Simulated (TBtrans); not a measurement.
# Eigenchannels: CO in line between two Rh chains

The transmission of CO in line between two Rh chains is taken apart here into eigenchannels, independent ways through the junction (PBE in SIESTA and TBtrans, DZP basis). They are numbered by size at each energy, so that one number can stand for different waves at different energies. The atoms stand where they were built, without relaxation. Both spins are treated alike.

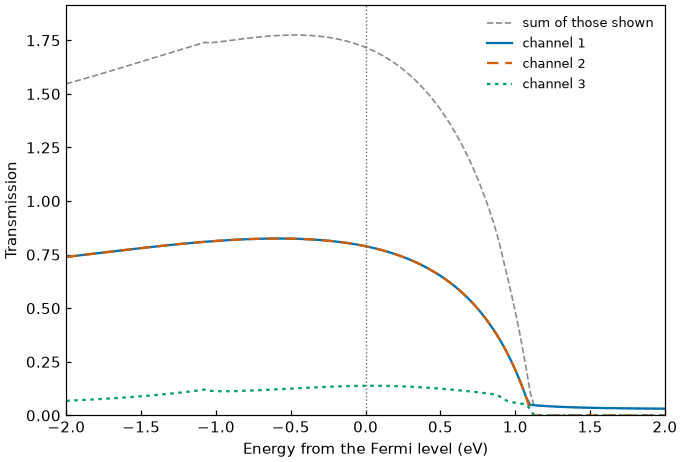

At the Fermi level channel 1, channel 2 and channel 3 pass 0.79, 0.79 and 0.14 of an electron wave for each spin. In this window channel 2 passes more than a tenth only up to 1.05 eV. The leads are straight, evenly spaced chains, which a free chain of such atoms needn't be.

Values given without a source come from calculations.

Cost of the run (TBtrans, transmission, PBE, Rh12CO, 14 atoms, k-mesh 1×1×2, basis DZP, transverse mesh 1×1): 2.6 s of wall time on 4 MPI ranks of Arm Neoverse V2, shared host. The earlier runs whose files it reads are not counted.
